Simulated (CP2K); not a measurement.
**GFN1-xTB run of CH4BBr (SMILES BCBr)**

Aim: the energy difference between two shapes of CH4BBr at GFN1-xTB, from 2 runs. 

The results are computed with CP2K 2026.2.

2 further runs of the same task are left out: 2 set aside as unsound or not needed.

## (1) The structure to begin with

CH4BBr: 7 atoms, total charge 0, spin state singlet. As SMILES, `BCBr`. The shape is that of a GFN2-xTB optimisation.

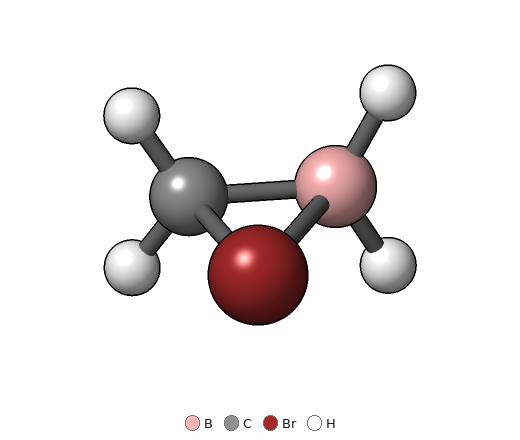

The structure, seen from a chosen angle (boron pink, carbon grey, bromine red, hydrogen white).

## (2) Energy and forces at GFN1-xTB

File molecule.xyz:

```xyz
7

B     -0.224720    -0.794820    -0.200450
C      0.469570     0.507080     0.310870
Br    -1.170170     1.172080    -0.544830
H      0.083420    -1.235850    -1.241080
H     -0.909510    -1.402270     0.529080
H      1.312490     0.950040    -0.206730
H      0.438920     0.803740     1.353150
```

File molecule.inp:

```
&GLOBAL
  PROJECT molecule
  RUN_TYPE ENERGY_FORCE
  PRINT_LEVEL MEDIUM
&END GLOBAL
&FORCE_EVAL
  METHOD QUICKSTEP
  &DFT
    CHARGE 0
    MULTIPLICITY 1
    # Quickstep
    &QS
      METHOD XTB
      EPS_DEFAULT 1.0E-10
      &XTB
        GFN_TYPE 1
        CHECK_ATOMIC_CHARGES F
      &END XTB
    &END QS
    &POISSON
      PERIODIC NONE
      POISSON_SOLVER ANALYTIC
    &END POISSON
    # self-consistent field
    &SCF
      SCF_GUESS ATOMIC
      EPS_SCF 1.0E-06
      MAX_SCF 40
      &OT ON
        MINIMIZER DIIS
        PRECONDITIONER FULL_ALL
      &END OT
      &OUTER_SCF
        EPS_SCF 1.0E-06
        MAX_SCF 10
      &END OUTER_SCF
    &END SCF
    # extra output
    &PRINT
      &MOMENTS
        PERIODIC F
        REFERENCE COM
        MAX_MOMENT 1
      &END MOMENTS
      &MO_CUBES
        NLUMO 1
        NHOMO -1
        WRITE_CUBE F
      &END MO_CUBES
      &HIRSHFELD OFF
      &END HIRSHFELD
    &END PRINT
  &END DFT
  # atoms, cell and kinds
  &SUBSYS
    # box in angstrom
    &CELL
      ABC [angstrom] 10.5 10.6 10.6
      PERIODIC NONE
    &END CELL
    &TOPOLOGY
      COORD_FILE_NAME molecule.xyz
      COORD_FILE_FORMAT XYZ
      &CENTER_COORDINATES
      &END CENTER_COORDINATES
    &END TOPOLOGY
  &END SUBSYS
  # extra output
  &PRINT
    &FORCES ON
    &END FORCES
  &END PRINT
&END FORCE_EVAL
```

Started as:

```
$ OMP_NUM_THREADS=1 cp2k.psmp -i molecule.inp > molecule.out 2>&1
```

The program printed:

```text
CP2K| version string:                                       CP2K version 2026.2
[...]
 GLOBAL| Method name                                                        CP2K
[...]
 GLOBAL| Run type                                                   ENERGY_FORCE
[...]
                             - Atoms:                                          7
[...]
                             - Spherical basis functions:                     25
[...]
 Number of electrons:                                                         18
[...]
     1 OT DIIS     0.15E+00    0.0     0.01747095        -9.5079324370 -9.51E+00
[...]
     7 OT DIIS     0.15E+00    0.0     0.00000084        -9.5113579577 -1.86E-09
  *** SCF run converged in     7 steps ***
[...]
 TB_DIPOLE| Moment [Debye]          0.45453765       0.83779686       0.33485022
 TB_DIPOLE| Derivative [a.u.]       0.00000000       0.00000000       0.00000000
[...]
 ENERGY| Total FORCE_EVAL ( QS ) energy [hartree]             -9.511357957680589
 FORCES| Atomic forces [hartree/bohr]
 FORCES|   Atom     x               y               z               |f|
 FORCES|      1  9.63842160E-03  2.91196322E-03  5.24485174E-03   1.13528486E-02
 FORCES|      2  4.11259810E-03 -4.14099401E-03  2.12268133E-03   6.21023917E-03
 FORCES|      3 -1.40823098E-02  1.11789500E-02 -6.86389374E-03   1.92456075E-02
 FORCES|      4  1.14277027E-03 -2.36428156E-03 -4.61838470E-03   5.31274208E-03
 FORCES|      5 -3.33757750E-03 -3.30108897E-03  3.27812753E-03   5.72562067E-03
 FORCES|      6  1.17489337E-03 -2.12379330E-03  6.52279054E-04   2.51323305E-03
 FORCES|      7  1.35120395E-03 -2.16075534E-03  1.84338782E-04   2.55511185E-03
 FORCES| Sum     3.49113100E-17 -1.17093835E-17  8.38630380E-17
 FORCES| Total atomic force                                       9.15910387E-17
[...]
```

Wall time 0.32 s (1 thread of Arm Neoverse V2, shared host).

## (3) The distorted shape at the same level

File molecule.xyz:

```xyz
7

B     -0.210889    -0.793035    -0.201602
C      0.487246     0.484145     0.342668
Br    -1.185480     1.218246    -0.555319
H      0.074898    -1.220726    -1.208690
H     -0.893883    -1.388304     0.536500
H      1.346160     0.959357    -0.234568
H      0.422107     0.850376     1.372289
```

File qs.inp:

```
&GLOBAL
   PROJECT_NAME qs
   RUN_TYPE ENERGY_FORCE
   PRINT_LEVEL MEDIUM
&END GLOBAL

&FORCE_EVAL
   METHOD Quickstep
   &DFT
      # Quickstep
      &QS
         METHOD XTB
         EPS_DEFAULT 1.0E-10
         &XTB
            GFN_TYPE 1
            CHECK_ATOMIC_CHARGES F
         &END XTB
      &END QS
      &POISSON
         PERIODIC NONE
         POISSON_SOLVER ANALYTIC
      &END POISSON
      &SCF
         SCF_GUESS ATOMIC
         EPS_SCF 1.0E-06
         MAX_SCF 40
         &OT
            MINIMIZER DIIS
            PRECONDITIONER FULL_ALL
         &END OT
         &OUTER_SCF
            EPS_SCF 1.0E-06
            MAX_SCF 10
         &END OUTER_SCF
      &END SCF
      # extra output
      &PRINT
         &MOMENTS
            PERIODIC F
            REFERENCE COM
            MAX_MOMENT 1
         &END MOMENTS
         &MO_CUBES
            NLUMO 1
            NHOMO -1
            WRITE_CUBE F
         &END MO_CUBES
         &HIRSHFELD OFF
         &END HIRSHFELD
      &END PRINT
   &END DFT
   &SUBSYS
      # box in angstrom
      &CELL
         ABC 10.5 10.6 10.6
         PERIODIC NONE
      &END CELL
      &TOPOLOGY
         COORD_FILE_NAME molecule.xyz
         COORD_FILE_FORMAT XYZ
         &CENTER_COORDINATES
         &END CENTER_COORDINATES
      &END TOPOLOGY
   &END SUBSYS
   &PRINT
      &FORCES ON
      &END FORCES
   &END PRINT
&END FORCE_EVAL
```

Started as:

```
$ OMP_NUM_THREADS=1 cp2k.psmp -i qs.inp > qs.out 2>&1
```

The program printed:

```text
CP2K| version string:                                       CP2K version 2026.2
[...]
 GLOBAL| Method name                                                        CP2K
[...]
 GLOBAL| Run type                                                   ENERGY_FORCE
[...]
                             - Atoms:                                          7
[...]
                             - Spherical basis functions:                     25
[...]
 Number of electrons:                                                         18
[...]
     1 OT DIIS     0.15E+00    0.0     0.02451474        -9.5032367130 -9.50E+00
[...]
     8 OT DIIS     0.15E+00    0.0     0.00000054        -9.5082640355 -1.19E-10
  *** SCF run converged in     8 steps ***
[...]
 TB_DIPOLE| Moment [Debye]          0.53372063       0.72945970       0.32529234
 TB_DIPOLE| Derivative [a.u.]       0.00000000       0.00000000       0.00000000
[...]
 ENERGY| Total FORCE_EVAL ( QS ) energy [hartree]             -9.508264035487365
 FORCES| Atomic forces [hartree/bohr]
 FORCES|   Atom     x               y               z               |f|
 FORCES|      1  1.40559143E-03  1.31907022E-02  2.55242496E-02   2.87655632E-02
 FORCES|      2  1.03942914E-02  2.24948177E-02 -1.91708396E-02   3.13301645E-02
 FORCES|      3  2.74493983E-03 -9.49969365E-04  1.39757808E-03   3.22340828E-03
 FORCES|      4  6.96342865E-03 -9.12196171E-03 -2.30370933E-02   2.57372724E-02
 FORCES|      5 -5.69875293E-03 -4.52525055E-03  3.55782409E-03   8.10011048E-03
 FORCES|      6 -1.99366822E-02 -1.37537135E-02  1.83494961E-02   3.03865092E-02
 FORCES|      7  4.12718381E-03 -7.33462474E-03 -6.62121494E-03   1.07084478E-02
 FORCES| Sum     6.67868538E-17  8.67361738E-19  7.89299182E-17
 FORCES| Total atomic force                                       1.03398105E-16
[...]
```

Wall time 0.32 s (1 thread of Arm Neoverse V2, shared host).

## (4) Outcome

Level: GFN1-xTB.

| quantity | value |
| --- | --- |
| first shape: total energy | -9.51136 Eh |
| first shape: dipole moment (from atomic charges alone) | 1.01 D |
| first shape: HOMO energy | -12.08 eV |
| first shape: dispersion energy | -4.65 kJ/mol |
| first shape: largest force on an atom | 0.990 eV/Å |
| distorted shape: total energy | -9.50826 Eh |
| distorted shape: dipole moment (from atomic charges alone) | 0.96 D |
| distorted shape: HOMO energy | -12.10 eV |
| distorted shape: dispersion energy | -4.65 kJ/mol |
| distorted shape: largest force on an atom | 1.611 eV/Å |
| energy change with the atoms displaced | 0.084 eV |

In words: With the atoms displaced the energy rises by 0.08 eV (8.1 kJ/mol). The first shape isn't relaxed at this level, so the change isn't measured from a minimum. The largest force (first shape) is 0.99 eV/Å: the shape isn't a stationary point for this species at this level. The dipole (first shape) comes from point charges on the atoms alone, without atomic dipoles, so it is partial. The dipole (distorted shape) comes from point charges on the atoms alone, without atomic dipoles, so it is partial.
